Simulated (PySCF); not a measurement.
# C4H12BNS: runs on many settings, part 2 of 3

PySCF 2.14.0. Atoms count from 0.

**4. Indirect couplings: HSE06/3-21G**

The job: settings as JSON, then the geometry in Å.

```
{"job": {"kind": "j", "xc": "HSE06", "basis": "3-21G", "scf": {"max_cycle": 93}}, "charge": 0, "multiplicity": 1}
C      3.907478    -0.442511     0.509522
S      2.381187    -0.152631     1.468443
B      1.132203    -0.163063     0.163826
N     -0.190228     0.044306     0.503850
C     -1.339389     0.108253    -0.376505
C     -1.977645     1.497083    -0.308704
C     -2.355302    -0.973779    -0.006944
H      4.037569     0.356328    -0.213487
H      4.732535    -0.444506     1.214006
H      3.844651    -1.402354     0.006776
H      1.455278    -0.339655    -0.946898
H     -0.444183     0.195553     1.470759
H     -0.974721    -0.071459    -1.392887
H     -1.243299     2.259424    -0.557782
H     -2.353433     1.690129     0.694300
H     -2.805887     1.568408    -1.008463
H     -1.885929    -1.954323    -0.029035
H     -3.185190    -0.967362    -0.708733
H     -2.745499    -0.798592     0.993744
```

Method: HSE06/3-21G indirect spin-spin coupling, non-relativistic, gas phase.

Standard output:

```text
final grid: 143248 points
cycle   1  E = -633.8017802633  dE =  1.711e-01  |g| = 3.693e-01  |ddm| = 3.917e+00
cycle   2  E = -633.8041554449  dE = -2.375e-03  |g| = 3.743e-01  |ddm| = 8.315e-01
cycle   3  E = -633.8383632905  dE = -3.421e-02  |g| = 6.256e-02  |ddm| = 3.978e-01
cycle   4  E = -633.8392050429  dE = -8.418e-04  |g| = 2.622e-02  |ddm| = 8.596e-02
cycle   5  E = -633.8393580846  dE = -1.530e-04  |g| = 5.626e-03  |ddm| = 2.879e-02
cycle   6  E = -633.8393669375  dE = -8.853e-06  |g| = 7.327e-04  |ddm| = 8.641e-03
cycle   7  E = -633.8393670236  dE = -8.607e-08  |g| = 2.338e-04  |ddm| = 1.569e-03
cycle   8  E = -633.8393671224  dE = -9.880e-08  |g| = 5.463e-05  |ddm| = 3.732e-04
cycle   9  E = -633.8393670405  dE =  8.185e-08  |g| = 8.920e-06  |ddm| = 6.993e-05
cycle  10  E = -633.8393670405  dE = -1.569e-11  |g| = 3.550e-06  |ddm| = 1.419e-05
converged SCF energy = -633.8393670405

Indirect spin-spin couplings (Hz)
  i      j    bonds     total        FC       PSO       DSO        SD
  0 C    1 S    1     -5.957    -7.952     1.963     0.032         -
  0 C    2 B    2      0.244     0.302    -0.052     0.016    -0.023
  0 C    3 N    3     -1.575    -1.615     0.018     0.022     0.000
  0 C    7 H    1    106.182   104.578     0.853     0.750         -
  0 C    8 H    1    105.018   103.435     0.851     0.732         -
  0 C    9 H    1    106.185   104.582     0.853     0.750         -
  0 C   10 H    3      5.026     4.884    -0.022     0.164         -
  0 C   11 H    4     -0.362    -0.113     0.055    -0.303         -
  1 S    2 B    1     -3.393    -0.623    -2.973     0.054     0.150
  1 S    3 N    2     -1.950    -1.883     0.184    -0.002    -0.249
  1 S    4 C    3      0.593     0.657    -0.051    -0.013         -
  1 S    7 H    2      0.083    -0.224     0.357    -0.050         -
  1 S    8 H    2      3.234     2.703     0.577    -0.045         -
  1 S    9 H    2      0.091    -0.218     0.360    -0.051         -
  1 S   10 H    2     -0.010     0.664    -0.642    -0.032         -
  1 S   11 H    3      0.589     0.667    -0.116     0.038         -
  2 B    3 N    1    -25.160   -26.790     2.036    -0.123    -0.283
  2 B    4 C    2      1.999     2.178    -0.145    -0.028    -0.006
  2 B    5 C    3      1.371     1.377     0.052    -0.052    -0.005
  2 B    6 C    3      1.483     1.496     0.053    -0.055    -0.011
  2 B    7 H    3      1.407     1.415    -0.156     0.163    -0.015
  2 B    8 H    3      5.645     6.110     0.058    -0.523    -0.001
  2 B    9 H    3      1.357     1.374    -0.155     0.154    -0.016
  2 B   10 H    1    102.934   102.145    -0.775     1.282     0.282
  2 B   11 H    2     -1.445    -0.039    -0.723    -0.590    -0.093
  2 B   12 H    3      2.565     2.604    -0.243     0.230    -0.025
  2 B   14 H    4     -0.299    -0.128     0.121    -0.289    -0.003
  2 B   15 H    4      0.279     0.483     0.161    -0.357    -0.008
  2 B   17 H    4      0.294     0.499     0.162    -0.358    -0.008
  2 B   18 H    4     -0.310    -0.132     0.125    -0.298    -0.005
  3 N    4 C    1     -9.352    -8.948     0.092    -0.119    -0.376
  3 N    5 C    2      0.080    -0.069     0.123    -0.010     0.037
  3 N    6 C    2      0.045    -0.097     0.119    -0.010     0.033
  3 N    8 H    4     -0.423    -0.513    -0.028     0.118     0.000
  3 N   10 H    2      0.040    -0.409     0.417     0.027     0.004
  3 N   11 H    1    -57.579   -54.969    -2.130    -0.537     0.057
  3 N   12 H    2      0.212     0.288    -0.055    -0.008    -0.012
  3 N   13 H    3     -0.664    -0.677     0.025    -0.047     0.035
  3 N   14 H    3     -1.061    -1.035    -0.004    -0.030     0.009
  3 N   15 H    3     -3.839    -3.957    -0.038     0.164    -0.008
  3 N   16 H    3     -0.698    -0.709     0.024    -0.047     0.034
  3 N   17 H    3     -3.892    -4.008    -0.039     0.163    -0.009
  3 N   18 H    3     -1.031    -1.003    -0.006    -0.028     0.006
  4 C    5 C    1     31.566    31.578    -0.239     0.227         -
  4 C    6 C    1     31.611    31.621    -0.237     0.227         -
  4 C   10 H    3      3.871     3.874    -0.101     0.098         -
  4 C   11 H    2     -0.196    -0.149     0.142    -0.189         -
  4 C   12 H    1    111.101   109.368     0.509     1.224         -
  4 C   13 H    2     -4.150    -4.162     0.053    -0.041         -
  4 C   14 H    2     -4.361    -4.389     0.066    -0.038         -
  4 C   15 H    2     -2.168    -2.218     0.099    -0.049         -
  4 C   16 H    2     -4.159    -4.172     0.057    -0.044         -
  4 C   17 H    2     -2.200    -2.252     0.098    -0.047         -
  4 C   18 H    2     -4.357    -4.383     0.065    -0.039         -
  5 C    6 C    2      0.404     0.516    -0.115     0.002         -
  5 C   10 H    4     -0.434    -0.378     0.056    -0.112         -
  5 C   11 H    3      0.910     0.867     0.017     0.027         -
  5 C   12 H    2     -2.856    -2.831     0.079    -0.103         -
  5 C   13 H    1    100.488    98.637     1.070     0.781         -
  5 C   14 H    1     99.119    97.174     1.133     0.812         -
  5 C   15 H    1     97.228    95.315     1.142     0.771         -
  5 C   16 H    3      6.144     6.405     0.183    -0.444         -
  5 C   17 H    3      0.705     0.699     0.007    -0.002         -
  5 C   18 H    3      2.516     2.501    -0.007     0.022         -
  6 C   10 H    4     -0.423    -0.364     0.059    -0.118         -
  6 C   11 H    3      0.946     0.899     0.016     0.031         -
  6 C   12 H    2     -2.873    -2.849     0.081    -0.104         -
  6 C   13 H    3      6.122     6.383     0.183    -0.444         -
  6 C   14 H    3      2.441     2.428    -0.005     0.017         -
  6 C   15 H    3      0.730     0.723     0.006     0.001         -
  6 C   16 H    1    100.415    98.562     1.074     0.779         -
  6 C   17 H    1     97.417    95.503     1.144     0.770         -
  6 C   18 H    1     99.003    97.055     1.137     0.810         -
  7 H    8 H    2    -13.460   -12.063     1.109    -2.505         -
  7 H    9 H    2    -12.093   -10.739     1.122    -2.477         -
  7 H   10 H    4      0.443    -0.229    -0.377     1.048         -
  7 H   11 H    5     -0.833    -0.078     0.230    -0.985         -
  7 H   14 H    7     -0.267    -0.002     0.129    -0.394         -
  7 H   15 H    7     -0.240     0.001     0.158    -0.399         -
  7 H   16 H    7     -0.246    -0.005     0.113    -0.354         -
  7 H   17 H    7     -0.303     0.008     0.205    -0.516         -
  7 H   18 H    7     -0.375    -0.005     0.198    -0.568         -
  8 H    9 H    2    -13.450   -12.052     1.111    -2.509         -
  8 H   10 H    4     -0.807     0.080     0.420    -1.307         -
  8 H   11 H    5     -0.846     0.014     0.227    -1.087         -
  8 H   12 H    6     -0.485    -0.008     0.205    -0.683         -
  8 H   13 H    7     -0.329     0.005     0.122    -0.456         -
  8 H   14 H    7     -0.406     0.001     0.175    -0.581         -
  8 H   15 H    7     -0.415     0.018     0.238    -0.671         -
  8 H   16 H    7     -0.338     0.005     0.130    -0.474         -
  8 H   17 H    7     -0.414     0.018     0.238    -0.670         -
  8 H   18 H    7     -0.408     0.000     0.178    -0.586         -
  9 H   10 H    4      0.421    -0.235    -0.370     1.026         -
  9 H   11 H    5     -0.840    -0.079     0.233    -0.994         -
  9 H   13 H    7     -0.242    -0.005     0.107    -0.344         -
  9 H   14 H    7     -0.382    -0.005     0.198    -0.575         -
  9 H   15 H    7     -0.310     0.009     0.207    -0.526         -
  9 H   17 H    7     -0.248     0.000     0.162    -0.410         -
  9 H   18 H    7     -0.280    -0.002     0.138    -0.415         -
 10 H   11 H    3      5.664     7.765     0.653    -2.755         -
 10 H   12 H    4      0.717    -0.290    -0.797     1.804         -
 10 H   14 H    5     -0.539     0.055     0.411    -1.006         -
 10 H   15 H    5     -0.496    -0.119     0.309    -0.687         -
 10 H   17 H    5     -0.487    -0.112     0.310    -0.684         -
 10 H   18 H    5     -0.534     0.063     0.416    -1.013         -
 11 H   12 H    3      7.144     9.224     1.262    -3.342         -
 11 H   13 H    4     -0.472    -0.143     0.114    -0.443         -
 11 H   14 H    4      0.771    -0.121    -0.673     1.565         -
 11 H   15 H    4     -1.237    -0.289     0.675    -1.622         -
 11 H   16 H    4     -0.446    -0.144     0.098    -0.400         -
 11 H   17 H    4     -1.241    -0.292     0.677    -1.626         -
 11 H   18 H    4      0.774    -0.113    -0.666     1.553         -
 12 H   13 H    3      2.466     2.614     0.048    -0.197         -
 12 H   14 H    3      7.332     8.940     1.063    -2.670         -
 12 H   15 H    3      2.139     2.303     0.046    -0.210         -
 12 H   16 H    3      2.365     2.533     0.061    -0.228         -
 12 H   17 H    3      2.249     2.399     0.035    -0.185         -
 12 H   18 H    3      7.367     8.976     1.062    -2.671         -
 13 H   14 H    2    -13.507   -12.243     0.991    -2.255         -
 13 H   15 H    2    -13.939   -12.593     1.031    -2.377         -
 13 H   16 H    4      1.205     2.169     0.817    -1.781         -
 13 H   17 H    4     -0.758     0.119     0.638    -1.515         -
 13 H   18 H    4     -1.060    -0.180     0.643    -1.524         -
 14 H   15 H    2    -13.894   -12.600     1.004    -2.298         -
 14 H   16 H    4     -1.072    -0.196     0.641    -1.516         -
 14 H   17 H    4     -0.558    -0.183     0.183    -0.558         -
 14 H   18 H    4      0.478    -0.260    -0.641     1.379         -
 15 H   16 H    4     -0.748     0.135     0.642    -1.525         -
 15 H   17 H    4      0.733     0.130    -0.565     1.167         -
 15 H   18 H    4     -0.536    -0.182     0.165    -0.520         -
 16 H   17 H    2    -13.958   -12.608     1.035    -2.385         -
 16 H   18 H    2    -13.531   -12.268     0.994    -2.257         -
 17 H   18 H    2    -13.908   -12.612     1.006    -2.303         -
```

Wall time 16 s (1 thread of Intel Xeon 6975P-C, shared host); peak memory 0.59 GiB.

The cap on cycles was not reached: the SCF converged in 10 cycles.

The basis is not made for couplings: without tight functions at the nuclei these values are rough.

Couplings of 1 Hz or more over one to four bonds, nine at most for each number, with means over like pairs (isotopes 11B, 13C, 1H, 15N, 33S):

| pair | bonds | J (Hz) | Fermi contact (Hz) | dihedral (°) |
| --- | --- | --- | --- | --- |
| C4–H12 | 1 | 111.1 | 109.4 | – |
| C0–H7 | 1 | 105.8 | 104.2 | – |
| B2–H10 | 1 | 102.9 | 102.1 | – |
| C5–H13 | 1 | 98.9 | 97.0 | – |
| N3–H11 | 1 | -57.6 | -55.0 | – |
| C4–C5 | 1 | 31.6 | 31.6 | – |
| B2–N3 | 1 | -25.2 | -26.8 | – |
| N3–C4 | 1 | -9.4 | -8.9 | – |
| C0–S1 | 1 | -6.0 | -8.0 | – |
| H13–H14 | 2 | -13.8 | -12.5 | – |
| H7–H8 | 2 | -13.0 | -11.6 | – |
| C4–H13 | 2 | -3.6 | -3.6 | – |
| C5–H12 | 2 | -2.9 | -2.8 | – |
| B2–C4 | 2 | 2.0 | 2.2 | – |
| S1–N3 | 2 | -1.9 | -1.9 | – |
| B2–H11 | 2 | -1.4 | 0.0 | – |
| S1–H7 | 2 | 1.1 | 0.8 | – |
| H11–H12 | 3 | 7.1 | 9.2 | -180 |
| H10–H11 | 3 | 5.7 | 7.8 | -180 |
| C0–H10 | 3 | 5.0 | 4.9 | 0 |
| H12–H13 | 3 | 4.0 | 4.6 | – |
| C4–H10 | 3 | 3.9 | 3.9 | -1 |
| C5–H16 | 3 | 3.1 | 3.2 | – |
| B2–H7 | 3 | 2.8 | 3.0 | – |
| B2–H12 | 3 | 2.6 | 2.6 | 2 |
| N3–H13 | 3 | -1.9 | -1.9 | – |

Means hide unlike values in this fixed geometry: H12–H13 from 2.1 to 7.4 Hz; C5–H16 from 0.7 to 6.1 Hz; B2–H7 from 1.4 to 5.6 Hz. They hold only if the pairs exchange fast.

The spin-dipole term was solved for some atoms only; pairs without it lack that part.

The response was solved for the nuclei of B, C, H, N alone, so couplings that need other nuclei can be missing.

Quadrupole couplings from the field gradients of the same density:

| atom | isotope | eQq/h (MHz) | η |
| --- | --- | --- | --- |
| S1 | 33S | -30.0 | 0.75 |
| N3 | 14N | -3.109 | 0.56 |
| B2 | 11B | 2.091 | 0.54 |

Shifts (PBE0/pcSseg-1, scaled to CDCl3 for protons on carbon, raw for the others) and these couplings together give the proton spectrum at 300 MHz below. Couplings to quadrupolar nuclei are left out.

¹H NMR δ 5.27 (br, 1H), 3.38 (br s, 1H), 3.27 (sept, J = 4.0 Hz, 1H), 2.11 (s, 3H), 1.21 (d, J = 4.0 Hz, 6H).

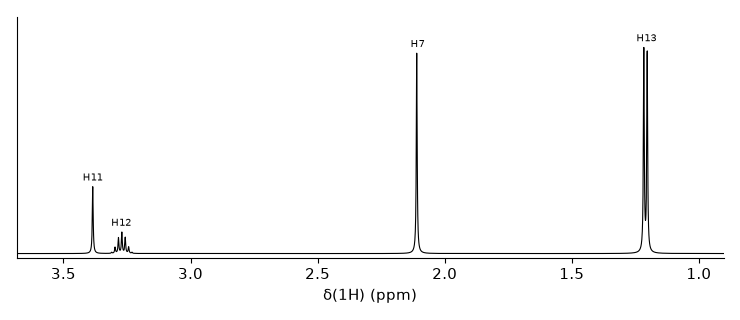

Simulated proton spectrum at 300 MHz, by exact diagonalisation of each spin system; lines 1.2 Hz wide, exchangeable protons uncoupled, protons on B, Al or Ga left out.

**5. Nuclear shieldings: PBE0/ANO-RCC-VDZP**

Settings changed since step 4:

```diff
@@ -1,2 +1,2 @@
-{"job": {"kind": "j", "xc": "HSE06", "basis": "3-21G", "scf": {"max_cycle": 93}}, "charge": 0, "multiplicity": 1}
+{"job": {"kind": "nmr", "xc": "PBE0", "basis": "ANO-RCC-VDZP", "pop": false, "scf": {"aux": "def2-universal-jkfit"}}, "charge": 0, "multiplicity": 1}
 C      3.907478    -0.442511     0.509522
```

Method: GIAO PBE0/ANO-RCC-VDZP NMR shielding, non-relativistic, gas phase.

Standard output:

```text
final grid: 143248 points
cycle   1  E = -636.8393138433  dE =  5.658e-01  |g| = 4.303e-01  |ddm| = 5.697e+00
cycle   2  E = -636.8408456960  dE = -1.532e-03  |g| = 4.448e-01  |ddm| = 9.121e-01
cycle   3  E = -636.8895929366  dE = -4.875e-02  |g| = 7.342e-02  |ddm| = 5.004e-01
cycle   4  E = -636.8907378272  dE = -1.145e-03  |g| = 2.694e-02  |ddm| = 9.618e-02
cycle   5  E = -636.8908995674  dE = -1.617e-04  |g| = 5.962e-03  |ddm| = 2.673e-02
cycle   6  E = -636.8909084615  dE = -8.894e-06  |g| = 1.256e-03  |ddm| = 7.198e-03
cycle   7  E = -636.8909088903  dE = -4.289e-07  |g| = 3.978e-04  |ddm| = 1.851e-03
cycle   8  E = -636.8909089335  dE = -4.313e-08  |g| = 9.263e-05  |ddm| = 4.628e-04
cycle   9  E = -636.8909089356  dE = -2.179e-09  |g| = 2.129e-05  |ddm| = 1.029e-04
cycle  10  E = -636.8909089358  dE = -1.359e-10  |g| = 3.414e-06  |ddm| = 2.696e-05
converged SCF energy = -636.8909089358

GIAO shielding tensors (ppm)
atom      isotropic    diamagn.    paramagn.     s11        s22        s33       span
  0 C      174.004     239.203     -65.199    156.803    170.645    194.563     37.759
  1 S      630.969    1071.743    -440.773    552.635    613.320    726.953    174.318
  2 B       65.120     201.978    -136.858     28.301     64.058    103.000     74.699
  3 N      122.603     304.512    -181.910     30.115    159.541    178.152    148.037
  4 C      137.044     240.339    -103.295    120.117    128.016    163.000     42.883
  5 C      163.098     239.890     -76.791    144.771    154.556    189.967     45.196
  6 C      163.469     239.721     -76.252    145.342    154.926    190.138     44.796
  7 H       29.386      29.855      -0.469     23.797     27.914     36.446     12.649
  8 H       29.956      27.976       1.981     24.547     27.591     37.730     13.183
  9 H       29.378      29.729      -0.351     23.817     27.854     36.462     12.645
 10 H       26.272      36.308     -10.036     23.567     25.089     30.161      6.594
 11 H       28.298      35.272      -6.974     22.788     29.999     32.107      9.319
 12 H       28.334      33.436      -5.102     25.567     27.902     31.533      5.966
 13 H       30.516      30.659      -0.143     26.688     28.858     36.001      9.313
 14 H       31.038      30.095       0.943     28.452     29.320     35.342      6.890
 15 H       30.623      28.583       2.040     26.498     28.197     37.174     10.676
 16 H       30.512      30.435       0.078     26.684     28.796     36.058      9.374
 17 H       30.618      28.450       2.168     26.502     28.185     37.167     10.665
 18 H       31.038      29.951       1.087     28.393     29.342     35.379      6.986
```

Run time: 28 s. Hardware: 1 thread of Intel Xeon 6975P-C, shared host; peak memory 0.76 GiB.

This run: σ C4 137.0, C5 163.3, C0 174.0, S1 631, H10 26.27, H11 28.30 ppm (means over like atoms).

(Continued in part 3 of 3.)
